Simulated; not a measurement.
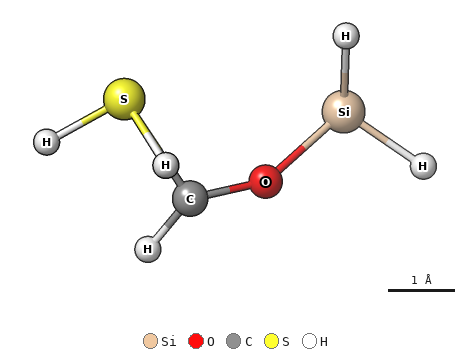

Fig. 1: The structure as given in the input (ball-and-stick view, seen at a tilt).

# Molecular dynamics of CH₅OSSi (charge +1) (part 1 of 3)

System: CH₅OSSi, charge +1.
Method: UKS PBE0-D4/def2-SVP.

It belongs to a series of runs on one base structure; here: dynamics from the highest image of the converged band.

### Output
```
Engine: dft, x86_64-unknown-linux-gnu
Functional definition: PBE0
  parameter a = 0.25
  parameter kappa = 0.804
  parameter beta = 0.06672455060314922
  exchange = (1 - a)*pbe_x(kappa = kappa, mu = beta*pi^2/3) + a*exact_x
  correlation = pbe_c(beta = beta)
936 factors; integrals over basis functions are off by at most 3.1e-4 eV
mean field evaluation 1: about -21830.3646 eV, gradient 5.8e1 eV
mean field evaluation 2: about -21696.5091 eV, gradient 1.7e2 eV
mean field evaluation 4: about -21846.9576 eV, gradient 1.5e1 eV
mean field evaluation 8: about -21848.0265 eV, gradient 5.0e-1 eV
mean field evaluation 16: about -21848.0472 eV, gradient 6.3e-5 eV
mean field evaluation 32: about -21848.2871 eV, gradient 8.9e-1 eV
mean field -21848.31393515 eV, -802.9107277977 hartree, gradient 2.4e-5 eV, S^2 0.684180; 3 other end points of the search recorded, 0 dependent functions left out
the calculation of the forces begins
reference -21848.31396006 eV, -802.9107287133 hartree; 24, 24 occupied and 65, 65 virtual orbitals, 936 factors
md step     0: t =     0.00 fs  T =   300.0 K  F+E_penalty+E_count = -21848.46402120 eV  E_kin = 0.271446 eV  conserved = -21848.19257521 eV  (94 SCF iters)
these checks for a lower state are left out or cut short: starts, cluster_reference, orbital_swaps, neighbouring_geometries, increment
936 factors; integrals over basis functions are off by at most 3.0e-4 eV
mean field -21848.30552628 eV, -802.9104187775 hartree, gradient 1.5e-5 eV, S^2 0.682383; 0 other end points of the search recorded, 0 dependent functions left out
the calculation of the forces begins
reference -21848.30555111 eV, -802.9104196899 hartree; 24, 24 occupied and 65, 65 virtual orbitals, 936 factors
md step     1: t =     0.50 fs  T =   290.8 K  F+E_penalty+E_count = -21848.45565448 eV  E_kin = 0.263107 eV  conserved = -21848.19254782 eV  (38 SCF iters)
[... from here on the SCF iterations and repeated set-up lines of each step are left out, up to the last step ...]
md step     2: t =     1.00 fs  T =   264.6 K  F+E_penalty+E_count = -21848.43168944 eV  E_kin = 0.239420 eV  conserved = -21848.19226900 eV  (38 SCF iters)
md step     3: t =     1.50 fs  T =   226.7 K  F+E_penalty+E_count = -21848.39686539 eV  E_kin = 0.205081 eV  conserved = -21848.19178482 eV  (38 SCF iters)
md step     4: t =     2.00 fs  T =   185.4 K  F+E_penalty+E_count = -21848.35901289 eV  E_kin = 0.167786 eV  conserved = -21848.19122724 eV  (31 SCF iters)
md step     5: t =     2.50 fs  T =   150.5 K  F+E_penalty+E_count = -21848.32697333 eV  E_kin = 0.136199 eV  conserved = -21848.19077469 eV  (30 SCF iters)
md step     6: t =     3.00 fs  T =   129.6 K  F+E_penalty+E_count = -21848.30785507 eV  E_kin = 0.117276 eV  conserved = -21848.19057874 eV  (30 SCF iters)
md step     7: t =     3.50 fs  T =   126.0 K  F+E_penalty+E_count = -21848.30473185 eV  E_kin = 0.114037 eV  conserved = -21848.19069484 eV  (30 SCF iters)
md step     8: t =     4.00 fs  T =   137.9 K  F+E_penalty+E_count = -21848.31580850 eV  E_kin = 0.124749 eV  conserved = -21848.19105969 eV  (30 SCF iters)
md step     9: t =     4.50 fs  T =   159.0 K  F+E_penalty+E_count = -21848.33538174 eV  E_kin = 0.143854 eV  conserved = -21848.19152777 eV  (30 SCF iters)
md step    10: t =     5.00 fs  T =   181.4 K  F+E_penalty+E_count = -21848.35605571 eV  E_kin = 0.164116 eV  conserved = -21848.19193987 eV  (38 SCF iters)
md step    11: t =     5.50 fs  T =   197.8 K  F+E_penalty+E_count = -21848.37118595 eV  E_kin = 0.179001 eV  conserved = -21848.19218525 eV  (38 SCF iters)
md step    12: t =     6.00 fs  T =   203.8 K  F+E_penalty+E_count = -21848.37662480 eV  E_kin = 0.184398 eV  conserved = -21848.19222690 eV  (38 SCF iters)
md step    13: t =     6.50 fs  T =   198.1 K  F+E_penalty+E_count = -21848.37135080 eV  E_kin = 0.179257 eV  conserved = -21848.19209374 eV  (38 SCF iters)
md step    14: t =     7.00 fs  T =   182.6 K  F+E_penalty+E_count = -21848.35708372 eV  E_kin = 0.165232 eV  conserved = -21848.19185214 eV  (38 SCF iters)
md step    15: t =     7.50 fs  T =   161.0 K  F+E_penalty+E_count = -21848.33729592 eV  E_kin = 0.145718 eV  conserved = -21848.19157749 eV  (38 SCF iters)
md step    16: t =     8.00 fs  T =   137.9 K  F+E_penalty+E_count = -21848.31606234 eV  E_kin = 0.124731 eV  conserved = -21848.19133114 eV  (31 SCF iters)
md step    17: t =     8.50 fs  T =   117.1 K  F+E_penalty+E_count = -21848.29708866 eV  E_kin = 0.105936 eV  conserved = -21848.19115305 eV  (31 SCF iters)
md step    18: t =     9.00 fs  T =   101.7 K  F+E_penalty+E_count = -21848.28308762 eV  E_kin = 0.092033 eV  conserved = -21848.19105497 eV  (31 SCF iters)
md step    19: t =     9.50 fs  T =    93.5 K  F+E_penalty+E_count = -21848.27558091 eV  E_kin = 0.084557 eV  conserved = -21848.19102363 eV  (31 SCF iters)
md step    20: t =    10.00 fs  T =    92.9 K  F+E_penalty+E_count = -21848.27510224 eV  E_kin = 0.084077 eV  conserved = -21848.19102534 eV  (32 SCF iters)
md step    21: t =    10.50 fs  T =   100.2 K  F+E_penalty+E_count = -21848.28171746 eV  E_kin = 0.090701 eV  conserved = -21848.19101645 eV  (32 SCF iters)
md step    22: t =    11.00 fs  T =   115.7 K  F+E_penalty+E_count = -21848.29568479 eV  E_kin = 0.104723 eV  conserved = -21848.19096131 eV  (32 SCF iters)
md step    23: t =    11.50 fs  T =   140.5 K  F+E_penalty+E_count = -21848.31798351 eV  E_kin = 0.127131 eV  conserved = -21848.19085233 eV  (36 SCF iters)
md step    24: t =    12.00 fs  T =   176.5 K  F+E_penalty+E_count = -21848.35041675 eV  E_kin = 0.159698 eV  conserved = -21848.19071914 eV  (36 SCF iters)
md step    25: t =    12.50 fs  T =   226.0 K  F+E_penalty+E_count = -21848.39514852 eV  E_kin = 0.204529 eV  conserved = -21848.19061990 eV  (36 SCF iters)
md step    26: t =    13.00 fs  T =   290.9 K  F+E_penalty+E_count = -21848.45384068 eV  E_kin = 0.263231 eV  conserved = -21848.19060977 eV  (36 SCF iters)
md step    27: t =    13.50 fs  T =   371.5 K  F+E_penalty+E_count = -21848.52686202 eV  E_kin = 0.336156 eV  conserved = -21848.19070593 eV  (35 SCF iters)
md step    28: t =    14.00 fs  T =   466.7 K  F+E_penalty+E_count = -21848.61309969 eV  E_kin = 0.422242 eV  conserved = -21848.19085786 eV  (35 SCF iters)
md step    29: t =    14.50 fs  T =   574.3 K  F+E_penalty+E_count = -21848.71070779 eV  E_kin = 0.519679 eV  conserved = -21848.19102928 eV  (35 SCF iters, 3 dispersion substeps)
md step    30: t =    15.00 fs  T =   693.0 K  F+E_penalty+E_count = -21848.81820910 eV  E_kin = 0.626999 eV  conserved = -21848.19121017 eV  (36 SCF iters, 3 dispersion substeps)
md step    31: t =    15.50 fs  T =   820.9 K  F+E_penalty+E_count = -21848.93421115 eV  E_kin = 0.742765 eV  conserved = -21848.19144586 eV  (36 SCF iters, 3 dispersion substeps)
md step    32: t =    16.00 fs  T =   955.7 K  F+E_penalty+E_count = -21849.05653787 eV  E_kin = 0.864737 eV  conserved = -21848.19180077 eV  (37 SCF iters, 3 dispersion substeps)
md step    33: t =    16.50 fs  T =  1093.5 K  F+E_penalty+E_count = -21849.18169102 eV  E_kin = 0.989379 eV  conserved = -21848.19231170 eV  (38 SCF iters, 3 dispersion substeps)
md step    34: t =    17.00 fs  T =  1228.6 K  F+E_penalty+E_count = -21849.30456686 eV  E_kin = 1.111686 eV  conserved = -21848.19288109 eV  (38 SCF iters, 3 dispersion substeps)
md step    35: t =    17.50 fs  T =  1355.7 K  F+E_penalty+E_count = -21849.41979638 eV  E_kin = 1.226619 eV  conserved = -21848.19317702 eV  (39 SCF iters, 3 dispersion substeps)
md step    36: t =    18.00 fs  T =  1473.6 K  F+E_penalty+E_count = -21849.52610878 eV  E_kin = 1.333386 eV  conserved = -21848.19272323 eV  (40 SCF iters, 3 dispersion substeps)
md step    37: t =    18.50 fs  T =  1592.2 K  F+E_penalty+E_count = -21849.63212778 eV  E_kin = 1.440694 eV  conserved = -21848.19143408 eV  (40 SCF iters, 3 dispersion substeps)
md step    38: t =    19.00 fs  T =  1730.8 K  F+E_penalty+E_count = -21849.75636627 eV  E_kin = 1.566098 eV  conserved = -21848.19026873 eV  (42 SCF iters, 3 dispersion substeps)
md step    39: t =    19.50 fs  T =  1904.3 K  F+E_penalty+E_count = -21849.91382632 eV  E_kin = 1.723056 eV  conserved = -21848.19077030 eV  (42 SCF iters, 3 dispersion substeps)
md step    40: t =    20.00 fs  T =  2103.4 K  F+E_penalty+E_count = -21850.09645932 eV  E_kin = 1.903188 eV  conserved = -21848.19327128 eV  (68 SCF iters, 3 dispersion substeps)
md step    41: t =    20.50 fs  T =  2291.8 K  F+E_penalty+E_count = -21850.26991298 eV  E_kin = 2.073689 eV  conserved = -21848.19622358 eV  (48 SCF iters, 3 dispersion substeps)
md step    42: t =    21.00 fs  T =  2427.2 K  F+E_penalty+E_count = -21850.39408336 eV  E_kin = 2.196218 eV  conserved = -21848.19786556 eV  (71 SCF iters, 3 dispersion substeps)
md step    43: t =    21.50 fs  T =  2484.4 K  F+E_penalty+E_count = -21850.44617226 eV  E_kin = 2.247954 eV  conserved = -21848.19821785 eV  (112 SCF iters, 3 dispersion substeps)
md step    44: t =    22.00 fs  T =  2462.6 K  F+E_penalty+E_count = -21850.42516874 eV  E_kin = 2.228182 eV  conserved = -21848.19698645 eV  (41 SCF iters, 3 dispersion substeps)
md step    45: t =    22.50 fs  T =  2379.4 K  F+E_penalty+E_count = -21850.34836764 eV  E_kin = 2.152942 eV  conserved = -21848.19542520 eV  (37 SCF iters, 3 dispersion substeps)
md step    46: t =    23.00 fs  T =  2259.8 K  F+E_penalty+E_count = -21850.23874197 eV  E_kin = 2.044692 eV  conserved = -21848.19404997 eV  (45 SCF iters, 3 dispersion substeps)
md step    47: t =    23.50 fs  T =  2126.3 K  F+E_penalty+E_count = -21850.11694362 eV  E_kin = 1.923886 eV  conserved = -21848.19305725 eV  (36 SCF iters, 3 dispersion substeps)
md step    48: t =    24.00 fs  T =  1995.7 K  F+E_penalty+E_count = -21849.99815183 eV  E_kin = 1.805725 eV  conserved = -21848.19242708 eV  (36 SCF iters, 3 dispersion substeps)
md step    49: t =    24.50 fs  T =  1878.8 K  F+E_penalty+E_count = -21849.89200480 eV  E_kin = 1.699978 eV  conserved = -21848.19202676 eV  (36 SCF iters, 3 dispersion substeps)
md step    50: t =    25.00 fs  T =  1782.7 K  F+E_penalty+E_count = -21849.80470752 eV  E_kin = 1.612984 eV  conserved = -21848.19172318 eV  (35 SCF iters, 3 dispersion substeps)
md step    51: t =    25.50 fs  T =  1712.9 K  F+E_penalty+E_count = -21849.74132114 eV  E_kin = 1.549883 eV  conserved = -21848.19143856 eV  (35 SCF iters, 3 dispersion substeps)
md step    52: t =    26.00 fs  T =  1675.1 K  F+E_penalty+E_count = -21849.70685728 eV  E_kin = 1.515697 eV  conserved = -21848.19116017 eV  (34 SCF iters, 3 dispersion substeps)
md step    53: t =    26.50 fs  T =  1674.8 K  F+E_penalty+E_count = -21849.70631267 eV  E_kin = 1.515373 eV  conserved = -21848.19093936 eV  (33 SCF iters, 3 dispersion substeps)
md step    54: t =    27.00 fs  T =  1716.3 K  F+E_penalty+E_count = -21849.74381881 eV  E_kin = 1.552936 eV  conserved = -21848.19088317 eV  (32 SCF iters, 3 dispersion substeps)
md step    55: t =    27.50 fs  T =  1801.3 K  F+E_penalty+E_count = -21849.82101885 eV  E_kin = 1.629871 eV  conserved = -21848.19114821 eV  (33 SCF iters, 3 dispersion substeps)
md step    56: t =    28.00 fs  T =  1926.2 K  F+E_penalty+E_count = -21849.93478643 eV  E_kin = 1.742839 eV  conserved = -21848.19194768 eV  (32 SCF iters, 3 dispersion substeps)
md step    57: t =    28.50 fs  T =  2078.1 K  F+E_penalty+E_count = -21850.07392156 eV  E_kin = 1.880336 eV  conserved = -21848.19358545 eV  (32 SCF iters, 3 dispersion substeps)
md step    58: t =    29.00 fs  T =  2230.5 K  F+E_penalty+E_count = -21850.21460058 eV  E_kin = 2.018222 eV  conserved = -21848.19637849 eV  (32 SCF iters, 3 dispersion substeps)
md step    59: t =    29.50 fs  T =  2339.2 K  F+E_penalty+E_count = -21850.31692467 eV  E_kin = 2.116532 eV  conserved = -21848.20039244 eV  (32 SCF iters, 3 dispersion substeps)
md step    60: t =    30.00 fs  T =  2345.0 K  F+E_penalty+E_count = -21850.32654182 eV  E_kin = 2.121838 eV  conserved = -21848.20470367 eV  (32 SCF iters, 3 dispersion substeps)
md step    61: t =    30.50 fs  T =  2194.7 K  F+E_penalty+E_count = -21850.19205767 eV  E_kin = 1.985833 eV  conserved = -21848.20622453 eV  (31 SCF iters, 3 dispersion substeps)
md step    62: t =    31.00 fs  T =  1892.0 K  F+E_penalty+E_count = -21849.91234052 eV  E_kin = 1.711946 eV  conserved = -21848.20039439 eV  (32 SCF iters, 3 dispersion substeps)
md step    63: t =    31.50 fs  T =  1555.5 K  F+E_penalty+E_count = -21849.59531263 eV  E_kin = 1.407431 eV  conserved = -21848.18788187 eV  (32 SCF iters, 3 dispersion substeps)
md step    64: t =    32.00 fs  T =  1382.5 K  F+E_penalty+E_count = -21849.43174403 eV  E_kin = 1.250893 eV  conserved = -21848.18085079 eV  (32 SCF iters, 3 dispersion substeps)
md step    65: t =    32.50 fs  T =  1473.7 K  F+E_penalty+E_count = -21849.52187270 eV  E_kin = 1.333467 eV  conserved = -21848.18840546 eV  (32 SCF iters, 3 dispersion substeps)
md step    66: t =    33.00 fs  T =  1720.1 K  F+E_penalty+E_count = -21849.75714202 eV  E_kin = 1.556358 eV  conserved = -21848.20078414 eV  (32 SCF iters, 3 dispersion substeps)
md step    67: t =    33.50 fs  T =  1925.9 K  F+E_penalty+E_count = -21849.94860784 eV  E_kin = 1.742590 eV  conserved = -21848.20601756 eV  (32 SCF iters, 3 dispersion substeps)
md step    68: t =    34.00 fs  T =  1982.7 K  F+E_penalty+E_count = -21849.99791485 eV  E_kin = 1.794002 eV  conserved = -21848.20391237 eV  (31 SCF iters, 3 dispersion substeps)
md step    69: t =    34.50 fs  T =  1897.3 K  F+E_penalty+E_count = -21849.91599759 eV  E_kin = 1.716691 eV  conserved = -21848.19930609 eV  (31 SCF iters, 3 dispersion substeps)
md step    70: t =    35.00 fs  T =  1728.7 K  F+E_penalty+E_count = -21849.75957154 eV  E_kin = 1.564205 eV  conserved = -21848.19536683 eV  (31 SCF iters, 3 dispersion substeps)
md step    71: t =    35.50 fs  T =  1535.7 K  F+E_penalty+E_count = -21849.58249230 eV  E_kin = 1.389551 eV  conserved = -21848.19294118 eV  (33 SCF iters, 3 dispersion substeps)
md step    72: t =    36.00 fs  T =  1356.9 K  F+E_penalty+E_count = -21849.41952855 eV  E_kin = 1.227769 eV  conserved = -21848.19175950 eV  (33 SCF iters, 3 dispersion substeps)
md step    73: t =    36.50 fs  T =  1211.8 K  F+E_penalty+E_count = -21849.28770423 eV  E_kin = 1.096442 eV  conserved = -21848.19126263 eV  (33 SCF iters, 3 dispersion substeps)
md step    74: t =    37.00 fs  T =  1108.2 K  F+E_penalty+E_count = -21849.19369318 eV  E_kin = 1.002687 eV  conserved = -21848.19100570 eV  (32 SCF iters, 3 dispersion substeps)
md step    75: t =    37.50 fs  T =  1050.0 K  F+E_penalty+E_count = -21849.14084840 eV  E_kin = 0.950075 eV  conserved = -21848.19077303 eV  (34 SCF iters, 3 dispersion substeps)
md step    76: t =    38.00 fs  T =  1040.9 K  F+E_penalty+E_count = -21849.13236944 eV  E_kin = 0.941848 eV  conserved = -21848.19052097 eV  (34 SCF iters, 3 dispersion substeps)
md step    77: t =    38.50 fs  T =  1084.8 K  F+E_penalty+E_count = -21849.17184240 eV  E_kin = 0.981526 eV  conserved = -21848.19031661 eV  (33 SCF iters, 3 dispersion substeps)
md step    78: t =    39.00 fs  T =  1184.7 K  F+E_penalty+E_count = -21849.26218759 eV  E_kin = 1.071898 eV  conserved = -21848.19028956 eV  (34 SCF iters, 3 dispersion substeps)
md step    79: t =    39.50 fs  T =  1340.7 K  F+E_penalty+E_count = -21849.40370792 eV  E_kin = 1.213091 eV  conserved = -21848.19061649 eV  (34 SCF iters, 3 dispersion substeps)
md step    80: t =    40.00 fs  T =  1547.4 K  F+E_penalty+E_count = -21849.59163135 eV  E_kin = 1.400104 eV  conserved = -21848.19152767 eV  (34 SCF iters, 3 dispersion substeps)
md step    81: t =    40.50 fs  T =  1789.5 K  F+E_penalty+E_count = -21849.81250631 eV  E_kin = 1.619174 eV  conserved = -21848.19333216 eV  (34 SCF iters, 3 dispersion substeps)
md step    82: t =    41.00 fs  T =  2036.9 K  F+E_penalty+E_count = -21850.03929783 eV  E_kin = 1.843011 eV  conserved = -21848.19628696 eV  (36 SCF iters, 3 dispersion substeps)
md step    83: t =    41.50 fs  T =  2242.0 K  F+E_penalty+E_count = -21850.22889543 eV  E_kin = 2.028614 eV  conserved = -21848.20028190 eV  (36 SCF iters, 3 dispersion substeps)
md step    84: t =    42.00 fs  T =  2345.2 K  F+E_penalty+E_count = -21850.32613925 eV  E_kin = 2.122025 eV  conserved = -21848.20411403 eV  (37 SCF iters, 3 dispersion substeps)
md step    85: t =    42.50 fs  T =  2298.4 K  F+E_penalty+E_count = -21850.28428620 eV  E_kin = 2.079626 eV  conserved = -21848.20465984 eV  (36 SCF iters, 3 dispersion substeps)
md step    86: t =    43.00 fs  T =  2113.5 K  F+E_penalty+E_count = -21850.11074838 eV  E_kin = 1.912376 eV  conserved = -21848.19837204 eV  (39 SCF iters, 3 dispersion substeps)
md step    87: t =    43.50 fs  T =  1904.1 K  F+E_penalty+E_count = -21849.91049440 eV  E_kin = 1.722906 eV  conserved = -21848.18758821 eV  (41 SCF iters, 3 dispersion substeps)
md step    88: t =    44.00 fs  T =  1832.8 K  F+E_penalty+E_count = -21849.84161762 eV  E_kin = 1.658362 eV  conserved = -21848.18325556 eV  (43 SCF iters, 3 dispersion substeps)
md step    89: t =    44.50 fs  T =  1960.8 K  F+E_penalty+E_count = -21849.96483346 eV  E_kin = 1.774183 eV  conserved = -21848.19065071 eV  (50 SCF iters, 3 dispersion substeps)
md step    90: t =    45.00 fs  T =  2182.4 K  F+E_penalty+E_count = -21850.17515829 eV  E_kin = 1.974695 eV  conserved = -21848.20046356 eV  (61 SCF iters, 3 dispersion substeps)
md step    91: t =    45.50 fs  T =  2342.6 K  F+E_penalty+E_count = -21850.32362065 eV  E_kin = 2.119647 eV  conserved = -21848.20397325 eV  (172 SCF iters, 3 dispersion substeps)
md step    92: t =    46.00 fs  T =  2365.3 K  F+E_penalty+E_count = -21850.34206269 eV  E_kin = 2.140154 eV  conserved = -21848.20190916 eV  (55 SCF iters, 3 dispersion substeps)
md step    93: t =    46.50 fs  T =  2263.0 K  F+E_penalty+E_count = -21850.24568757 eV  E_kin = 2.047583 eV  conserved = -21848.19810433 eV  (52 SCF iters, 3 dispersion substeps)
md step    94: t =    47.00 fs  T =  2085.8 K  F+E_penalty+E_count = -21850.08216415 eV  E_kin = 1.887287 eV  conserved = -21848.19487729 eV  (46 SCF iters, 3 dispersion substeps)
md step    95: t =    47.50 fs  T =  1882.4 K  F+E_penalty+E_count = -21849.89603231 eV  E_kin = 1.703246 eV  conserved = -21848.19278627 eV  (44 SCF iters, 3 dispersion substeps)
md step    96: t =    48.00 fs  T =  1686.6 K  F+E_penalty+E_count = -21849.71774464 eV  E_kin = 1.526090 eV  conserved = -21848.19165480 eV  (43 SCF iters, 3 dispersion substeps)
```

The PBE0-D4/def2-SVP dynamics run behind this (9 atoms in its input) needed 5.8 min of wall time on 2 threads of Intel Xeon 6975P-C (Granite Rapids), with a peak memory of 0.3 GiB. Launch command: `dft run input.yaml --threads 2 --pin off --max-ram 3072MiB --backend cpu --events-out ev --progress --plain --runs-dir out`. The host was shared with other jobs. The program was a development build.
